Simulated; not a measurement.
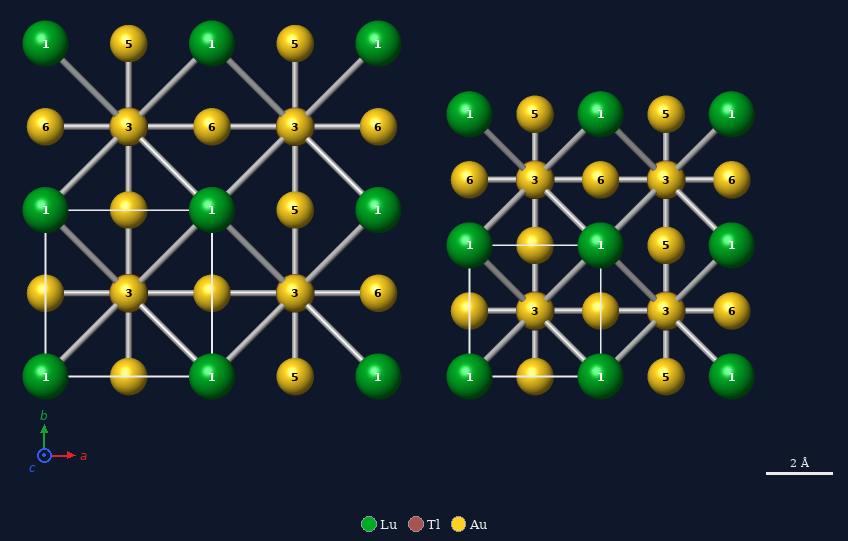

Two geometries of crystalline LuTlAu$_{4}$ (a generated structure, set up in P4/mmm) (coarse preliminary run), drawn at one scale. One is the start of a relaxation, the other its converged end. The picture is a ball-and-stick view of the cell of the calculation, repeated 2 × 2 × 1 with one cell outlined, seen along the c axis.

Method: DFT PBE, scalar-relativistic, plane waves, PAW. (plane-wave cutoff 420 eV; k-point mesh 4 × 4 × 4; occupations gaussian; smearing width 0.1 eV; no spin polarisation; cell and atoms relaxed; force threshold 0.04 eV/Å; at most 70 steps)

### Which one is relaxed?

The left one is the relaxed one. The largest moves relative to the cell, 0.47 Å, are those of Au atoms. Tl and Lu stay in place. The volume changes by +87.7 %, with a = b 4.004 → 5.083 Å (+27.0 %), c 6.888 → 8.021 Å (+16.5 %). Among the contacts that change: Au–Tl 1.940 → 2.727 Å, Au–Lu 3.206 → 3.817 Å, Au–Tl 2.002 → 2.542 Å, Au–Au 3.008 → 2.568 Å. Bond angles that change, for instance: Lu–Au–Lu 124.0° → 140.7°, Lu–Au–Tl 118.0° → 109.7°, Lu–Au–Lu 77.3° → 83.5°. The space group stays P4/mmm (No. 123). Over 10 accepted moves (12 points after the start) the energy falls by 35.680 eV per cell of the calculation. The largest force component goes from 38 to 0.0095 eV/Å. Pressure: 182.50 GPa at the start and 0.04 GPa at the end. At 2 points the geometry stayed and the basis and grid were re-selected for the new cell (energy shift of 0.720 eV per cell of the calculation at most each time). Cost: 6.2 min on 1 thread of Arm Neoverse N1, on a shared host, peak memory 0.57 GiB.

Limits of the set-up: the k-point mesh may be coarse for a cell with partly filled bands.
